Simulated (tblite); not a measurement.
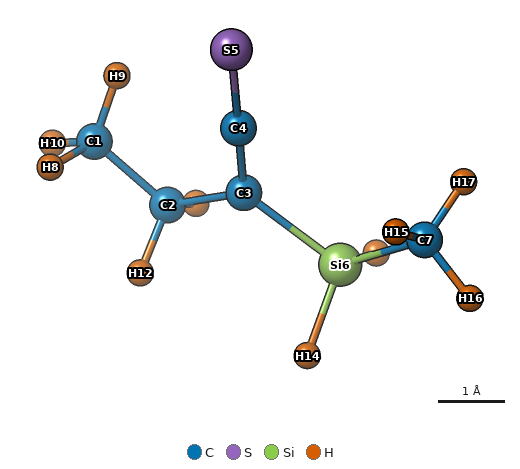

The starting structure (ball-and-stick view, seen at a tilt; atoms are numbered from 1 in the order of the input).

# Run report: C$_{5}$H$_{10}$SSi, geometry relaxation

System: C$_{5}$H$_{10}$SSi.
Method: GFN2-xTB geometry optimisation, gas phase (tblite 0.8.0).

It belongs to a series of runs on one base structure; here: constitutional isomer.

**Output**
```
step      E/eV     max force
  0    -563.61127    2.499
  1    -563.86102    0.623
  2    -563.89376    0.593
  3    -563.92090    0.829
  4    -563.94290    0.365
  5    -563.95519    0.228
  6    -563.96286    0.236
  7    -563.96788    0.210
  8    -563.97241    0.176
  9    -563.97657    0.160
 10    -563.98093    0.150
 11    -563.98524    0.175
 12    -563.98941    0.167
 13    -563.99324    0.155
 14    -563.99688    0.157
 15    -564.00099    0.156
 16    -564.00654    0.194
 17    -564.01317    0.206
 18    -564.01905    0.161
 19    -564.02325    0.147
 20    -564.02604    0.133
 21    -564.02842    0.117
 22    -564.03075    0.110
 23    -564.03262    0.129
 24    -564.03393    0.102
 25    -564.03495    0.084
 26    -564.03582    0.087
 27    -564.03654    0.068
 28    -564.03712    0.057
 29    -564.03760    0.052
 30    -564.03804    0.046
 31    -564.03848    0.048
 32    -564.03901    0.071
 33    -564.03961    0.074
 34    -564.04025    0.065
 35    -564.04091    0.074
 36    -564.04155    0.062
 37    -564.04215    0.061
 38    -564.04270    0.084
 39    -564.04323    0.078
 40    -564.04377    0.063
 41    -564.04429    0.077
 42    -564.04472    0.059
 43    -564.04499    0.040
 44    -564.04516    0.028
 45    -564.04531    0.033
 46    -564.04545    0.034
 47    -564.04556    0.026
 48    -564.04566    0.024
 49    -564.04575    0.025
 50    -564.04587    0.033
 51    -564.04599    0.028
 52    -564.04608    0.022
 53    -564.04616    0.019
 54    -564.04625    0.027
 55    -564.04638    0.035
 56    -564.04648    0.030
 57    -564.04655    0.022
 58    -564.04662    0.018
 59    -564.04669    0.024
 60    -564.04677    0.025
 61    -564.04681    0.015
 62    -564.04682    0.007
```

**Trajectory as extended XYZ (Å, eV, eV/Å), 13 of the 63 frames kept, from step=0 to step=62**
```
17
Properties=species:S:1:pos:R:3:forces:R:3 step=0 energy=-563.61127
C    -2.6766   -0.1702    0.3163   -1.7440  -0.9410   0.5010
C    -1.3730   -0.8363    0.0289    1.2100  -1.1100   0.8420
C    -0.1803    0.0524    0.2719   -1.4050   1.9480   0.6900
C    -0.4183    1.2811    0.6597    0.0760   1.1610   0.4460
S    -0.7078    2.7860    1.1575    0.4940  -1.9890  -0.6660
Si    1.5141   -0.5859   -0.0210    0.5320  -0.9330  -0.0970
C     2.8298    0.6633    0.3947    1.2240   0.1730   0.4840
H    -2.9088   -0.2588    1.4110    0.2550   0.4320  -0.9020
H    -2.7026    0.8758    0.0147   -0.2040  -0.3010  -0.0950
H    -3.4675   -0.7942   -0.1882    0.4610   0.9640   0.3220
H    -1.2571   -1.2046   -0.9923   -0.3340  -0.1290   0.0540
H    -1.2784   -1.6969    0.7593    0.0290   0.4660  -0.9820
H     1.5836   -0.9652   -1.4309    0.0470  -0.0860  -0.1900
H     1.6501   -1.7974    0.8116    0.0080   0.0290  -0.0410
H     2.6544    1.1592    1.3770    0.1270  -0.1760  -0.9350
H     3.8027    0.1048    0.4949   -0.8320   0.7510  -0.1830
H     2.9288    1.3989   -0.4254    0.0570  -0.2610   0.7530
17
Properties=species:S:1:pos:R:3:forces:R:3 step=5 energy=-563.95519
C    -2.7041   -0.2124    0.3240   -0.1750   0.0220   0.0390
C    -1.3541   -0.8499    0.0541    0.0050  -0.1200   0.0170
C    -0.2087    0.0972    0.2975    0.0160  -0.0310   0.0290
C    -0.4054    1.3136    0.6781   -0.0200   0.1790   0.0990
S    -0.6836    2.7788    1.1525    0.1570   0.0090  -0.0090
Si    1.5137   -0.6089   -0.0209   -0.0290  -0.0940  -0.0680
C     2.8502    0.6475    0.4003    0.0810   0.0350   0.0020
H    -2.9081   -0.2228    1.3886   -0.0840   0.0140   0.1260
H    -2.7280    0.8211    0.0032   -0.0040   0.1220  -0.1920
H    -3.4905   -0.7495   -0.1921   -0.1340  -0.1120   0.0040
H    -1.2862   -1.2129   -0.9713   -0.0290   0.0220  -0.1180
H    -1.2507   -1.7146    0.7104    0.1490  -0.1330  -0.0120
H     1.5876   -0.9752   -1.4471   -0.0150  -0.0220   0.0680
H     1.6508   -1.8097    0.8166   -0.0230  -0.0160  -0.0150
H     2.6622    1.1653    1.3314   -0.0550   0.0170   0.1290
H     3.8052    0.1462    0.4869    0.1480  -0.0060   0.0110
H     2.9427    1.3982   -0.3727    0.0130   0.1140  -0.1110
17
Properties=species:S:1:pos:R:3:forces:R:3 step=10 energy=-563.98093
C    -2.7286   -0.2197    0.3276    0.1280  -0.0580  -0.0390
C    -1.3640   -0.8607    0.0594    0.0010   0.0660  -0.0520
C    -0.2205    0.1013    0.3118    0.0530  -0.0940  -0.0340
C    -0.4020    1.3218    0.6943   -0.0140  -0.0740  -0.0140
S    -0.6317    2.7994    1.1559    0.1320   0.0050   0.0080
Si    1.5168   -0.6090   -0.0186   -0.0490   0.0880   0.0230
C     2.8674    0.6549    0.3994   -0.1330  -0.0640  -0.0270
H    -2.9327   -0.2053    1.3968   -0.0170   0.0580  -0.0620
H    -2.7380    0.8074   -0.0401   -0.0300  -0.1270   0.0150
H    -3.5227   -0.7653   -0.1780    0.0330  -0.0690   0.0830
H    -1.3021   -1.2004   -0.9809   -0.0140   0.0840   0.0590
H    -1.2125   -1.7446    0.6893   -0.1080   0.0810  -0.0430
H     1.5833   -0.9876   -1.4422   -0.0230   0.0110   0.0710
H     1.6438   -1.8182    0.8135   -0.0120   0.0470  -0.0210
H     2.6562    1.1596    1.3369    0.0370   0.0050   0.0160
H     3.8314    0.1649    0.4875    0.0150   0.0250   0.0040
H     2.9487    1.4134   -0.3731    0.0020   0.0130   0.0120
17
Properties=species:S:1:pos:R:3:forces:R:3 step=16 energy=-564.00654
C    -2.7389   -0.2450    0.3252   -0.0590   0.0740  -0.0110
C    -1.3691   -0.8580    0.0499   -0.1270  -0.0310  -0.0030
C    -0.2292    0.0920    0.3221   -0.1540   0.0450   0.0320
C    -0.3927    1.3121    0.7097    0.0970   0.0110  -0.0230
S    -0.4846    2.8062    1.1613    0.0340   0.0530   0.0440
Si    1.5055   -0.5938   -0.0075    0.1540   0.0550   0.0760
C     2.8625    0.6620    0.4009    0.0740   0.1000   0.0490
H    -2.9489   -0.1549    1.3897    0.1480  -0.0270  -0.0090
H    -2.7736    0.7528   -0.1046   -0.1020   0.0300  -0.0570
H    -3.5316   -0.8427   -0.1235    0.0820  -0.0250   0.0230
H    -1.3206   -1.1501   -1.0025    0.0450  -0.0480  -0.0020
H    -1.2300   -1.7580    0.6524    0.0000  -0.0480  -0.0230
H     1.5635   -0.9940   -1.4114   -0.0050  -0.0060  -0.1940
H     1.6292   -1.8029    0.8081    0.0200  -0.0890   0.1270
H     2.6657    1.1577    1.3485   -0.0160   0.0060  -0.0280
H     3.8417    0.1949    0.4824   -0.1130  -0.0680  -0.0360
H     2.9442    1.4339   -0.3614   -0.0780  -0.0310   0.0350
17
Properties=species:S:1:pos:R:3:forces:R:3 step=21 energy=-564.02842
C    -2.7540   -0.2541    0.3164   -0.0020  -0.0030  -0.0140
C    -1.3864   -0.8557    0.0354    0.1030   0.0210  -0.0200
C    -0.2500    0.0886    0.3346    0.1000   0.0000  -0.0060
C    -0.3599    1.3160    0.7165   -0.0140   0.0390   0.0150
S    -0.3429    2.8136    1.1777    0.0110  -0.0790  -0.0030
Si    1.5053   -0.5876    0.0064   -0.0770  -0.0810  -0.0230
C     2.8552    0.6786    0.4125   -0.0490  -0.0360  -0.0180
H    -2.9107   -0.1147    1.3832    0.0180   0.0050   0.0040
H    -2.8437    0.7129   -0.1714   -0.0570   0.0180  -0.0300
H    -3.5209   -0.9193   -0.0715   -0.1010   0.0290   0.0510
H    -1.3240   -1.1250   -1.0220    0.0170  -0.0470  -0.0350
H    -1.2618   -1.7755    0.6141    0.0620   0.0360  -0.0090
H     1.5451   -0.9874   -1.4151    0.0170   0.0570   0.0990
H     1.6249   -1.7989    0.8377    0.0200   0.0610  -0.0070
H     2.6734    1.1717    1.3628   -0.0100  -0.0330   0.0200
H     3.8262    0.1951    0.4673   -0.0150   0.0120   0.0010
H     2.9171    1.4537   -0.3453   -0.0240   0.0010  -0.0230
17
Properties=species:S:1:pos:R:3:forces:R:3 step=26 energy=-564.03582
C    -2.7604   -0.2594    0.3082    0.0260  -0.0090  -0.0010
C    -1.3839   -0.8500    0.0199   -0.0520  -0.0060  -0.0260
C    -0.2487    0.0893    0.3367   -0.0640   0.0060  -0.0590
C    -0.3453    1.3164    0.7213    0.0030  -0.0180  -0.0040
S    -0.2721    2.8080    1.1896   -0.0210   0.0200   0.0300
Si    1.4989   -0.5923    0.0157    0.0020   0.0310   0.0170
C     2.8417    0.6796    0.4139    0.0020  -0.0040   0.0070
H    -2.8887   -0.0907    1.3753    0.0220   0.0410  -0.0140
H    -2.8901    0.6894   -0.2102    0.0300  -0.0350   0.0210
H    -3.5378   -0.9438   -0.0274    0.0220   0.0050   0.0190
H    -1.3188   -1.1219   -1.0386    0.0110   0.0220   0.0090
H    -1.2529   -1.7726    0.5931    0.0180   0.0300   0.0080
H     1.5419   -0.9742   -1.4012    0.0180  -0.0220  -0.0400
H     1.6289   -1.7892    0.8546    0.0150  -0.0410   0.0360
H     2.6712    1.1639    1.3705   -0.0330  -0.0080   0.0140
H     3.8141    0.2006    0.4590    0.0350  -0.0080  -0.0150
H     2.8950    1.4588   -0.3408   -0.0340  -0.0030  -0.0020
17
Properties=species:S:1:pos:R:3:forces:R:3 step=31 energy=-564.03848
C    -2.7584   -0.2610    0.3074   -0.0180   0.0260   0.0080
C    -1.3857   -0.8488    0.0107    0.0180   0.0030   0.0080
C    -0.2541    0.0945    0.3199    0.0390   0.0170   0.0060
C    -0.3445    1.3164    0.7214   -0.0160   0.0240  -0.0010
S    -0.2684    2.8052    1.2013   -0.0200  -0.0200   0.0130
Si    1.4948   -0.5962    0.0188    0.0440  -0.0170  -0.0100
C     2.8376    0.6763    0.4160   -0.0060   0.0000   0.0000
H    -2.8727   -0.0748    1.3729    0.0140   0.0040   0.0070
H    -2.8931    0.6822   -0.2162    0.0110   0.0150  -0.0330
H    -3.5411   -0.9468   -0.0114    0.0220  -0.0090   0.0210
H    -1.3156   -1.1220   -1.0457   -0.0400  -0.0130  -0.0190
H    -1.2439   -1.7636    0.5920   -0.0010  -0.0250  -0.0070
H     1.5484   -0.9744   -1.4017    0.0050  -0.0310   0.0130
H     1.6345   -1.7914    0.8662   -0.0210   0.0220  -0.0170
H     2.6623    1.1572    1.3746    0.0150  -0.0200  -0.0160
H     3.8147    0.2020    0.4527   -0.0340   0.0320   0.0010
H     2.8781    1.4569   -0.3391   -0.0110  -0.0090   0.0270
17
Properties=species:S:1:pos:R:3:forces:R:3 step=36 energy=-564.04155
C    -2.7518   -0.2543    0.3082    0.0400  -0.0060   0.0050
C    -1.3820   -0.8441    0.0006    0.0070  -0.0090  -0.0170
C    -0.2483    0.1035    0.2978   -0.0120  -0.0420   0.0250
C    -0.3481    1.3192    0.7182    0.0460  -0.0400  -0.0130
S    -0.2718    2.7981    1.2270   -0.0300  -0.0080  -0.0030
Si    1.4985   -0.6052    0.0162   -0.0500   0.0080  -0.0100
C     2.8283    0.6731    0.4187    0.0020   0.0210  -0.0040
H    -2.8456   -0.0456    1.3710    0.0000   0.0380   0.0100
H    -2.8925    0.6742   -0.2409   -0.0350  -0.0110   0.0100
H    -3.5331   -0.9559    0.0232   -0.0060   0.0220  -0.0030
H    -1.3336   -1.1235   -1.0559    0.0220   0.0110  -0.0070
H    -1.2337   -1.7594    0.5812    0.0010   0.0130  -0.0020
H     1.5609   -0.9959   -1.3991    0.0070  -0.0340  -0.0050
H     1.6302   -1.7894    0.8762   -0.0230  -0.0120   0.0010
H     2.6550    1.1419    1.3815   -0.0060   0.0100   0.0360
H     3.8116    0.2164    0.4443    0.0300  -0.0150  -0.0080
H     2.8489    1.4589   -0.3288    0.0080   0.0540  -0.0150
17
Properties=species:S:1:pos:R:3:forces:R:3 step=41 energy=-564.04429
C    -2.7423   -0.2481    0.3110   -0.0370   0.0110  -0.0110
C    -1.3785   -0.8427   -0.0102   -0.0310   0.0010   0.0130
C    -0.2432    0.0990    0.2884    0.0140   0.0030  -0.0170
C    -0.3380    1.3128    0.7136   -0.0250  -0.0140   0.0140
S    -0.2863    2.7842    1.2451   -0.0060   0.0110  -0.0100
Si    1.4980   -0.6111    0.0113    0.0770  -0.0010   0.0050
C     2.8216    0.6775    0.4193   -0.0030  -0.0020  -0.0040
H    -2.8199   -0.0083    1.3699    0.0160  -0.0070  -0.0270
H    -2.9024    0.6646   -0.2588    0.0060   0.0120   0.0060
H    -3.5274   -0.9560    0.0539   -0.0130  -0.0010   0.0270
H    -1.3407   -1.1212   -1.0679    0.0320   0.0190   0.0150
H    -1.2261   -1.7563    0.5705   -0.0180  -0.0250  -0.0060
H     1.5735   -1.0276   -1.3969    0.0030  -0.0030   0.0060
H     1.6163   -1.7896    0.8823   -0.0010  -0.0050   0.0010
H     2.6492    1.1296    1.3927    0.0040  -0.0120  -0.0300
H     3.8107    0.2288    0.4332   -0.0260   0.0170  -0.0170
H     2.8285    1.4762   -0.3178    0.0100  -0.0060   0.0360
17
Properties=species:S:1:pos:R:3:forces:R:3 step=46 energy=-564.04545
C    -2.7414   -0.2439    0.3096    0.0020   0.0010   0.0070
C    -1.3793   -0.8418   -0.0145    0.0150   0.0000  -0.0050
C    -0.2386    0.0964    0.2812   -0.0070   0.0010   0.0200
C    -0.3376    1.3069    0.7153   -0.0040   0.0080   0.0110
S    -0.2924    2.7777    1.2508   -0.0060  -0.0150  -0.0190
Si    1.5049   -0.6159    0.0099   -0.0330  -0.0080   0.0030
C     2.8182    0.6798    0.4190    0.0110   0.0000   0.0000
H    -2.8035    0.0105    1.3651    0.0010   0.0040   0.0120
H    -2.9090    0.6619   -0.2688    0.0060  -0.0020  -0.0080
H    -3.5295   -0.9568    0.0770   -0.0050   0.0050  -0.0010
H    -1.3372   -1.1157   -1.0722   -0.0040  -0.0040  -0.0160
H    -1.2286   -1.7587    0.5626   -0.0190   0.0010  -0.0050
H     1.5813   -1.0433   -1.3946    0.0100   0.0040   0.0010
H     1.6110   -1.7912    0.8872    0.0180   0.0010   0.0010
H     2.6467    1.1216    1.3960    0.0050  -0.0070   0.0110
H     3.8090    0.2374    0.4231    0.0180   0.0050  -0.0040
H     2.8190    1.4870   -0.3073   -0.0070   0.0060  -0.0070
17
Properties=species:S:1:pos:R:3:forces:R:3 step=52 energy=-564.04608
C    -2.7406   -0.2402    0.3103    0.0060  -0.0020  -0.0070
C    -1.3811   -0.8426   -0.0176   -0.0010  -0.0100   0.0070
C    -0.2392    0.0915    0.2869    0.0060  -0.0100  -0.0100
C    -0.3416    1.3026    0.7196    0.0060  -0.0120  -0.0140
S    -0.3029    2.7765    1.2447   -0.0040   0.0080   0.0020
Si    1.5051   -0.6180    0.0115    0.0090   0.0020   0.0060
C     2.8194    0.6796    0.4180   -0.0040   0.0010   0.0050
H    -2.7951    0.0188    1.3657   -0.0020   0.0090  -0.0130
H    -2.9075    0.6617   -0.2741   -0.0060   0.0090   0.0080
H    -3.5323   -0.9519    0.0864   -0.0030   0.0020  -0.0050
H    -1.3366   -1.1135   -1.0769   -0.0130   0.0140   0.0110
H    -1.2394   -1.7622    0.5563    0.0100  -0.0160   0.0020
H     1.5893   -1.0476   -1.3922   -0.0070   0.0100   0.0060
H     1.6188   -1.7924    0.8892    0.0100   0.0000   0.0030
H     2.6504    1.1129    1.3994    0.0090   0.0040   0.0080
H     3.8139    0.2447    0.4149   -0.0040  -0.0080  -0.0110
H     2.8123    1.4922   -0.3027   -0.0110  -0.0020   0.0020
17
Properties=species:S:1:pos:R:3:forces:R:3 step=57 energy=-564.04655
C    -2.7389   -0.2367    0.3099   -0.0050   0.0060   0.0090
C    -1.3823   -0.8458   -0.0174   -0.0020   0.0060  -0.0050
C    -0.2378    0.0850    0.2890    0.0000   0.0000  -0.0030
C    -0.3428    1.2977    0.7171   -0.0040   0.0020  -0.0050
S    -0.3180    2.7735    1.2389    0.0040  -0.0120  -0.0050
Si    1.5078   -0.6201    0.0155    0.0030  -0.0070   0.0030
C     2.8195    0.6797    0.4195   -0.0010   0.0020   0.0020
H    -2.7884    0.0278    1.3637   -0.0190  -0.0060   0.0100
H    -2.9051    0.6661   -0.2742    0.0120  -0.0080  -0.0070
H    -3.5349   -0.9450    0.0890    0.0060   0.0070   0.0050
H    -1.3414   -1.1102   -1.0778    0.0050  -0.0080  -0.0060
H    -1.2434   -1.7691    0.5524    0.0020   0.0110  -0.0060
H     1.5936   -1.0460   -1.3886   -0.0080   0.0010  -0.0050
H     1.6307   -1.7933    0.8923    0.0010  -0.0110   0.0080
H     2.6579    1.1070    1.4048    0.0120   0.0060   0.0000
H     3.8151    0.2471    0.4041   -0.0050   0.0030  -0.0070
H     2.8013    1.4944   -0.2986   -0.0010   0.0080   0.0110
17
Properties=species:S:1:pos:R:3:forces:R:3 step=62 energy=-564.04682
C    -2.7390   -0.2347    0.3110    0.0000  -0.0030  -0.0040
C    -1.3839   -0.8464   -0.0189    0.0010  -0.0010   0.0000
C    -0.2373    0.0809    0.2894   -0.0010   0.0030  -0.0010
C    -0.3432    1.2945    0.7145    0.0040   0.0020   0.0000
S    -0.3186    2.7703    1.2350    0.0030   0.0040   0.0000
Si    1.5095   -0.6227    0.0195   -0.0020   0.0000   0.0010
C     2.8190    0.6807    0.4210    0.0010   0.0010  -0.0010
H    -2.7898    0.0338    1.3641    0.0030  -0.0050  -0.0040
H    -2.9031    0.6647   -0.2785    0.0000   0.0030   0.0050
H    -3.5359   -0.9427    0.0941   -0.0030  -0.0010  -0.0040
H    -1.3441   -1.1078   -1.0803   -0.0010  -0.0040   0.0000
H    -1.2456   -1.7716    0.5472   -0.0010   0.0010   0.0040
H     1.5928   -1.0449   -1.3864   -0.0020  -0.0040   0.0040
H     1.6374   -1.7960    0.8964   -0.0030   0.0010  -0.0010
H     2.6661    1.1051    1.4090    0.0030  -0.0060   0.0030
H     3.8151    0.2501    0.3952    0.0030   0.0040  -0.0040
H     2.7938    1.4990   -0.2927   -0.0040   0.0050   0.0020
```

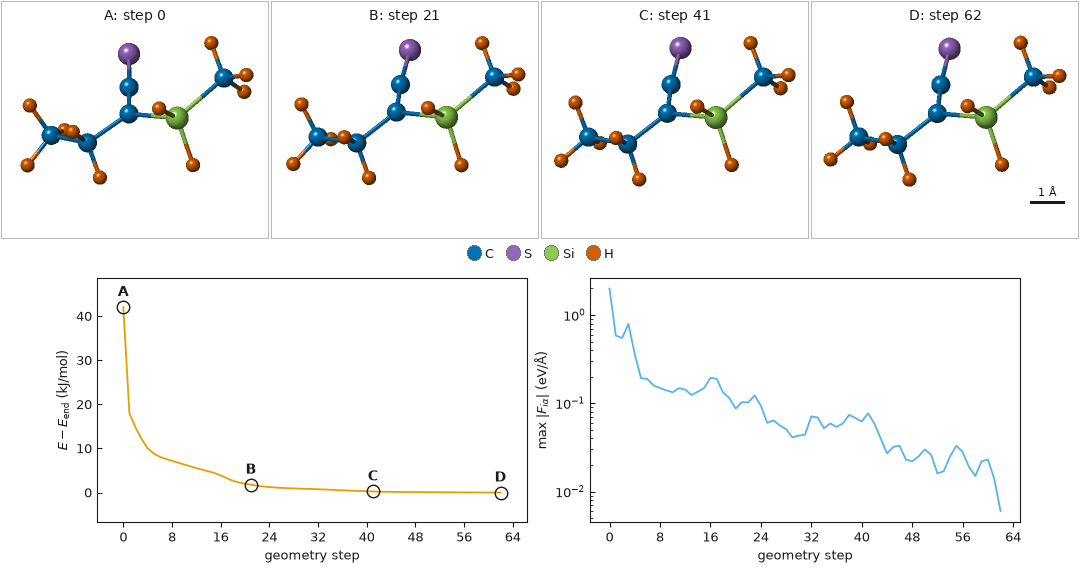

Frames of the relaxation (ball-and-stick view, seen at a tilt) above the curves, on which the letters mark them (steps are counted from 0).

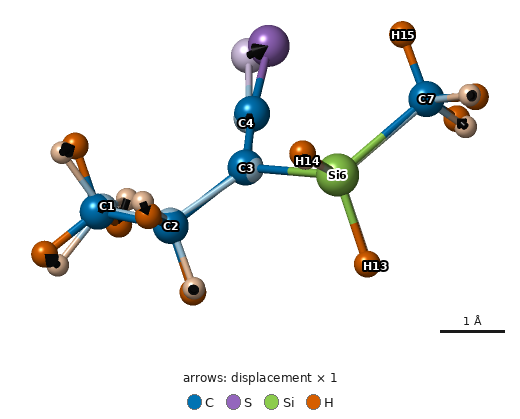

Start (faint) and end (solid) with the displacements as black arrows, at true length (ball-and-stick view, seen at a tilt). The two geometries are laid on each other by the best rigid fit. Over 62 geometry steps the energy falls by 42.0 kJ/mol. Largest force component: 2 eV/Å at the start, 0.006 eV/Å at the end. The atom that moves furthest after the best rigid fit is H9 (0.41 Å). Largest moves by element: H 0.41 Å, S 0.40 Å, C 0.09 Å, Si 0.06 Å. Among the contacts that change: C3–Si6 1.834 → 1.902 Å, C4–S5 1.611 → 1.565 Å, C1–H10 1.127 → 1.088 Å, C1–H8 1.123 → 1.088 Å. Among the angles that change: C2–C3–C4 117.2° → 125.7°, C1–C2–H11 115.1° → 109.8°, C3–C4–S5 179.2° → 174.4°. (Atoms are counted from 1 in the order of the input.)

The run was set up as follows.

**The input**
```
{"job": {"kind": "relax", "xc": "GFN2-xTB", "basis": "xTB"}, "charge": 0, "multiplicity": 1}
C     -2.676600    -0.170200     0.316300
C     -1.373000    -0.836300     0.028900
C     -0.180300     0.052400     0.271900
C     -0.418300     1.281100     0.659700
S     -0.707800     2.786000     1.157500
Si     1.514100    -0.585900    -0.021000
C      2.829800     0.663300     0.394700
H     -2.908800    -0.258800     1.411000
H     -2.702600     0.875800     0.014700
H     -3.467500    -0.794200    -0.188200
H     -1.257100    -1.204600    -0.992300
H     -1.278400    -1.696900     0.759300
H      1.583600    -0.965200    -1.430900
H      1.650100    -1.797400     0.811600
H      2.654400     1.159200     1.377000
H      3.802700     0.104800     0.494900
H      2.928800     1.398900    -0.425400
```

The first line tells a small driver script what to run in tblite; the rest is the geometry in Å.

Launched with:
```bash
OMP_NUM_THREADS=1 python <driver script> task.json out
```

**Summary**

- outcome: converged
- total energy: −564.0468 eV
- hardware: 1 CPU thread, shared host
- wall time: 0.78 s
- peak memory: 0.18 GiB

Hardware used: one thread of Arm Neoverse N1. The machine was shared with other jobs.
